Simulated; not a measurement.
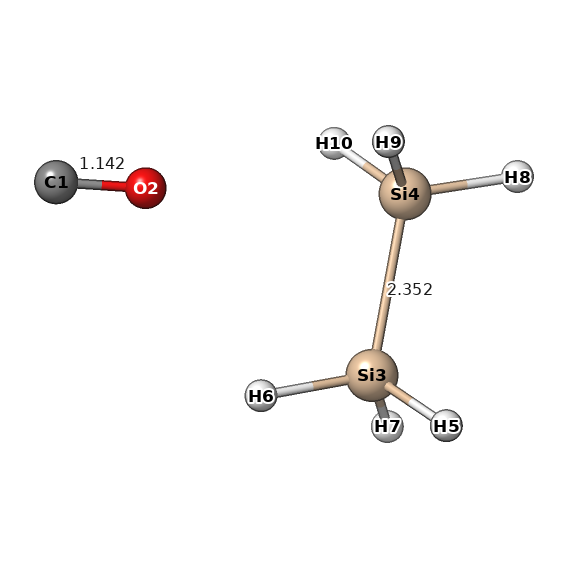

Bond lengths are marked in Å; every bond is drawn as one stick. The computed structure is the end point of a PBE-D4/def2-SVP optimisation. No frequency run is at hand to confirm it as a minimum.

Which of the marked bonds are single, double, triple or aromatic?

Answer. C1–O2 triple; Si3–Si4 single. This is one Lewis structure.

Write the SMILES.

Answer. [C-]#[O+].[SiH3][SiH3]

Run time: the calculation behind this (10 atoms in its input) needed 18 s on 4 threads of Arm Neoverse V2. The host was shared, so the time is rough. The program was a development build.
